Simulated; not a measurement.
## Run report: Li3Pt, single-point calculation

System: Li3Pt (8 atoms in the cell).
Method: DFT PBE, scalar-relativistic, plane waves, PAW, no spin polarisation.

The structure was made by swapping elements on the sites of another compound; it need not be a known phase. It belongs to a series of runs on one base structure; here: anti-BCl3 type (P6_3/m, No. 176). Figures and captions count atoms from 1; the log counts them from 0 in places.

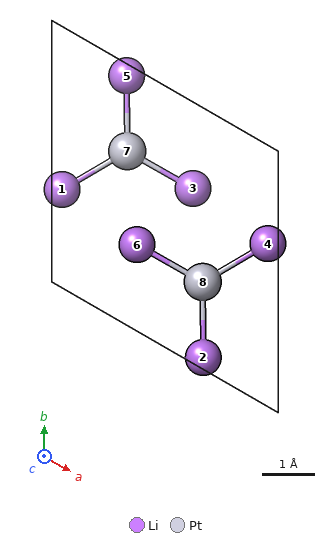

Figure 1. The input geometry (ball-and-stick view of the cell of the calculation, along the c axis; atoms are numbered from 1 in the order of the input). Near neighbours in the crystal (not all of them lie inside the picture): Li has 1 Pt at 1.48 Å; Pt has 3 Li at 1.48 Å.

### Input file
```yaml
crystal:
  lattice:
    - [5.1242969063, 0.0, 0.0]
    - [-2.5621484532, 4.4377712974, 0.0]
    - [0.0, 0.0, 5.5204202937]
  atoms:
    - { symbol: Li, position: [0.0455, 0.3763, 0.25] }
    - { symbol: Li, position: [0.6692, 0.0455, 0.75] }
    - { symbol: Li, position: [0.6237, 0.6692, 0.25] }
    - { symbol: Li, position: [0.9545, 0.6237, 0.75] }
    - { symbol: Li, position: [0.3308, 0.9545, 0.25] }
    - { symbol: Li, position: [0.3763, 0.3308, 0.75] }
    - { symbol: Pt, position: [0.3333333333, 0.6666666667, 0.25] }
    - { symbol: Pt, position: [0.6666666667, 0.3333333333, 0.75] }
basis:
  ecutwfc: 420
kpoints:
  mp_grid: { grid: [6, 6, 4] }
hamiltonian:
  xc: pbe
scf:
  occupations: { method: gaussian, width: 0.1 }
  lower_state_search: "off"
output:
  forces: true
  stress: true
  eigenvalues: true
```

Launched with:
```bash
dft run input.yaml --threads 1 --pin off --max-ram 2560MiB --backend cpu --events-out ev --progress --plain --runs-dir out
```

### Output
```
Engine: dft, aarch64-unknown-linux-gnu
Pseudopotentials: kind: paw
Pseudopotential: Li, paw, valence charge 3, recommended cutoff 420 eV (normal), Li.paw
Pseudopotential: Pt, paw, valence charge 18, recommended cutoff 420 eV (normal), Pt.paw
Functional definition: PBE
  parameter kappa = 0.804
  parameter beta = 0.06672455060314922
  exchange = pbe_x(kappa = kappa, mu = beta*pi^2/3)
  correlation = pbe_c(beta = beta)
Crystal: 8 atoms, lattice volume = 125.537 Å³
Basis set: ecut = 420 eV, 2509 PW (Γ), exchange–correlation on 72×72×80 points (8 copies of the dense FFT grid, shifted against one another)
Bands: 35, of which v1, the nominal top of the filled ones, is band 27 counted from 1 (26 counted from 0)
Symmetry: 12 space group operations
Space group: P63/m (ITA 176), of the structure as read, at distance tolerance 5.0e-5 Å
k-points: 24 of 144
Non-local potential: Li, projectors of the file, l = 0: 3, l = 1: 2, l = 2: 1
Non-local potential: Pt, projectors of the file, l = 0: 3, l = 1: 2, l = 2: 2, l = 3: 1
PAW form: soft (Blöchl's): semilocal exchange-correlation on the pseudo side does not see the compensation charge
PAW one-centre angular grid: Li, 110 points (default); XC on 64 Gauss nodes
PAW one-centre angular grid: Pt, 590 points (default); XC on 64 Gauss nodes
Initial density: superposition of atomic densities (neutral atoms: chi_scale 0, normalization atom), corrected by the library's trained network
Initial wavefunctions: pseudopotential atomic-orbital guess
Functional: x = pbe(κ = 0.804, μ = 0.2195149727645171), c = pbe(β = 0.06672455060314922)
SCF iter   1: F=—  HF=-26243.586511 eV  |F-HF|=—  |Δ(HF+E_count)|=         —  Δρ=3.53e-2  dr2=1.59e0  ethr=1.77e-3  ⟨swp⟩=6.5  Hψ=3584  notcnv=0  defer=5
preconditioner: auto → Resta (q_TF=auto, 2.370 Å⁻¹)  ε∞=5.5  [insulator: Δε(μ)=0.102 eV  Ē_g=8.006 eV  σ=0.100 eV  W_gap=0.50  n_scr=22 (ndim 8)  ℏωp=16.9 eV  f_vac=0.000  D(μ)=2.72/eV (n_scr^D=20)  ε∞_Penn≈5.5]
SCF iter   2: F=—  HF=-26243.167878 eV  |F-HF|=—  |Δ(HF+E_count)|=   4.19e-1  Δρ=1.30e-2  dr2=5.83e-2  ethr=1.77e-3  ⟨swp⟩=2.0  Hψ=1482  notcnv=0  defer=54
preconditioner: auto → Kerker (q_TF=auto, 2.370 Å⁻¹)  [metal: Δε(μ)=0.039 eV  Ē_g=7.537 eV  σ=0.100 eV  W_gap=0.21  n_scr=22 (ndim 8)  ℏωp=16.9 eV  f_vac=0.000  D(μ)=2.87/eV (n_scr^D=20)]
SCF iter   3: F=—  HF=-26243.209135 eV  |F-HF|=—  |Δ(HF+E_count)|=   4.13e-2  Δρ=7.25e-3  dr2=2.21e-2  ethr=1.08e-4  ⟨swp⟩=1.0  Hψ=816  notcnv=0  defer=54
SCF iter   4: F=—  HF=-26243.221345 eV  |F-HF|=—  |Δ(HF+E_count)|=   1.22e-2  Δρ=5.63e-4  dr2=3.50e-4  ethr=4.09e-5  ⟨swp⟩=2.9  Hψ=1437  notcnv=0  defer=54
SCF iter   5: F=—  HF=-26243.221585 eV  |F-HF|=—  |Δ(HF+E_count)|=   2.40e-4  Δρ=1.52e-4  dr2=3.06e-5  ethr=6.48e-7  ⟨swp⟩=2.4  Hψ=1221  notcnv=0  defer=54
SCF iter   6: F=—  HF=-26243.221597 eV  |F-HF|=—  |Δ(HF+E_count)|=   1.24e-5  Δρ=5.29e-5  dr2=5.37e-6  ethr=5.66e-8  ⟨swp⟩=2.0  Hψ=1121  notcnv=0  defer=54
SCF iter   7: F=—  HF=-26243.221598 eV  |F-HF|=—  |Δ(HF+E_count)|=   1.15e-6  Δρ=1.21e-5  dr2=4.14e-7  ethr=9.94e-9  ⟨swp⟩=2.0  Hψ=1099  notcnv=0  defer=54
SCF iter   8: F=-26243.221598 eV  HF=-26243.221598 eV  |F-HF|=2.77e-8  |Δ(HF+E_count)|=   8.30e-8  Δρ=4.18e-6  dr2=6.01e-8  ethr=1.85e-10  ⟨swp⟩=9.6  Hψ=3392  notcnv=0
SCF 1 converged in 8 iterations: F = -26243.221598 eV  dr2 = 6.01e-8
  greatest PAW one-centre occupation: 1.005 electrons in one spin orbital (limit 2), on the Pt atom at site 7 (counted from 0), in its partial waves of l = 1
```

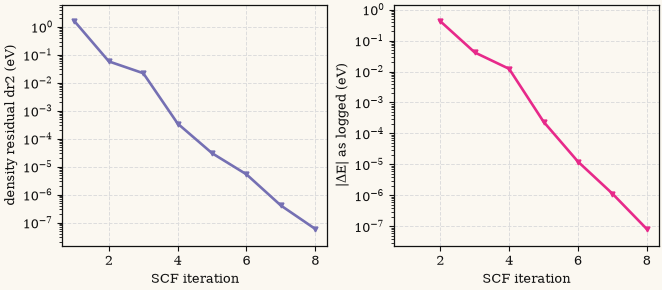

Figure 2. Convergence of the self-consistent field: density residual dr2 and size of the energy change against the SCF iteration. The residual falls at every step.

```
SCF converged after 8 iterations
Free energy (F): -26243.221598 eV
Harris-Foulkes:  -26243.221598 eV  (|F-HF|=2.77e-8)
Internal energy: -26243.207449 eV  (E = F + TS)
E sigma→0 (E₀):  -26243.214524 eV
Entropy (-TS):   -0.014149 eV (-1.769 meV/atom)
Fermi energy:    6.870589 eV
--- Per-component energies (eV) ---
  E_band       = -1352.961075
  E_kinetic    = 1479.792602
  E_local      = -7640.404516  (includes V_loc(G=0)·N_el)
  E_nonlocal   = 231.309750
  E_hartree    = 2978.077132
  E_xc         = -598.994946
  E_vxc        = -702.954752  (∫ρ·V_xc dr)
  E_paw        = -19051.362582  (= ΣΔE_a)
  E_vpaw       = -676.842034  (= ΣTr[D̂ρ^β])
  E_aug_tail   = 0.000549  (compensation charges beyond the density's cutoff)
  E_ewald      = -3641.625439
  E_smearing   = -0.014149  (= −TS)
  E_closure    = -0.000000  (closes the sum)
  Σ components = -26243.221598   (vs F -26243.221598, Δ=0.00e0)
--- Forces (eV/Å), atoms counted from 1 ---
  atom   1  Li   -10.08632425   -17.05830840     0.00000000
  atom   2  Li     9.72976630   -17.26416724     0.00000000
  atom   3  Li    19.81609055    -0.20585883     0.00000000
  atom   4  Li    10.08632425    17.05830840     0.00000000
  atom   5  Li    -9.72976630    17.26416724     0.00000000
  atom   6  Li   -19.81609055     0.20585883     0.00000000
  atom   7  Pt    -0.00000000     0.00000000     0.00000000
  atom   8  Pt     0.00000000     0.00000000     0.00000000
  max |Σ_I F_I| component: 3.19e-15 eV/Å
--- Stress (GPa, compression-positive) ---
      109.583045      -0.000002       0.000000
        0.000002     109.583045       0.000000
        0.000000       0.000000      -5.588124
  P = ⅓ Tr σ = 71.1927 GPa (711.927 kbar)
--- Band table (eV; the first three rows and the last of 24) ---
  k-point 0: bands = ["-92.2374", "-92.2373", "-48.2236", "-48.2236", "-48.2212", "-48.2212", "-46.0473", "-46.0448", "-41.6108", "-41.6033", "-40.3535", "-40.3535", "-40.3524", "-40.3524", "1.5982", "1.9128", "1.9128", "1.9430", "1.9430", "1.9863", "1.9863", "2.5101", "2.5101", "3.5344", "4.2741", "5.3166", "6.8486", "8.4966", "8.9194", "9.6693", "9.6693", "9.8309", "9.8309", "12.7040", "12.7237"]
  k-point 1: bands = ["-92.2374", "-92.2373", "-48.2233", "-48.2233", "-48.2216", "-48.2216", "-46.0469", "-46.0452", "-41.6097", "-41.6044", "-40.3533", "-40.3533", "-40.3526", "-40.3526", "1.8176", "1.8176", "1.8641", "1.8641", "1.8828", "2.1773", "2.1773", "2.4776", "2.4776", "3.4998", "4.2343", "4.3812", "7.6180", "8.7285", "9.8725", "9.9311", "9.9311", "9.9887", "9.9887", "10.5988", "11.4022"]
  k-point 2: bands = ["-92.2373", "-92.2373", "-48.2223", "-48.2223", "-48.2223", "-48.2223", "-46.0460", "-46.0460", "-41.6070", "-41.6070", "-40.3529", "-40.3529", "-40.3529", "-40.3529", "1.7946", "1.7946", "1.7946", "1.7946", "2.3662", "2.3662", "2.3662", "2.3662", "2.6872", "2.6872", "4.1190", "4.1190", "8.5795", "8.5795", "9.9164", "9.9164", "10.2189", "10.2189", "10.2189", "10.2189", "12.3617"]
  k-point 23: bands = ["-92.2373", "-92.2373", "-48.2230", "-48.2230", "-48.2230", "-48.2230", "-46.0461", "-46.0461", "-41.6020", "-41.6020", "-40.3544", "-40.3544", "-40.3541", "-40.3541", "1.5027", "1.5027", "1.6415", "1.6415", "1.8934", "1.8934", "2.2782", "2.2782", "3.5528", "3.5528", "5.1913", "5.1913", "6.1922", "6.1922", "7.3191", "7.3191", "12.9692", "12.9692", "13.2743", "13.2743", "13.5287"]
```

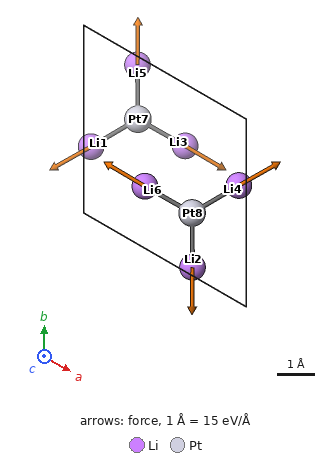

Figure 3. Forces on the atoms as orange arrows (ball-and-stick view of the cell of the calculation, along the c axis; atoms are numbered from 1 in the order of the input). The largest act on all 6 Li atoms (19.82 eV/Å). The geometry is not a stationary point of this energy.

### Summary

| quantity | value |
| --- | --- |
| outcome | converged |
| space group (tolerance 0.01 Å) | P6₃/m (176) |
| electrons treated | 54 |
| free energy | −26243.2216 eV |
| Fermi energy | 6.871 eV |
| gap on the k-point mesh | none (metallic) |
| pressure | 71.19 GPa |
| largest force (length of the vector) | 19.817 eV/Å |
| hardware | 1 thread of Arm Neoverse V1, 24 GiB of memory available, shared host |
| wall time | 6.5 s |
| peak memory | 0.39 GiB |

Spin–orbit coupling is left out, which matters for Pt.
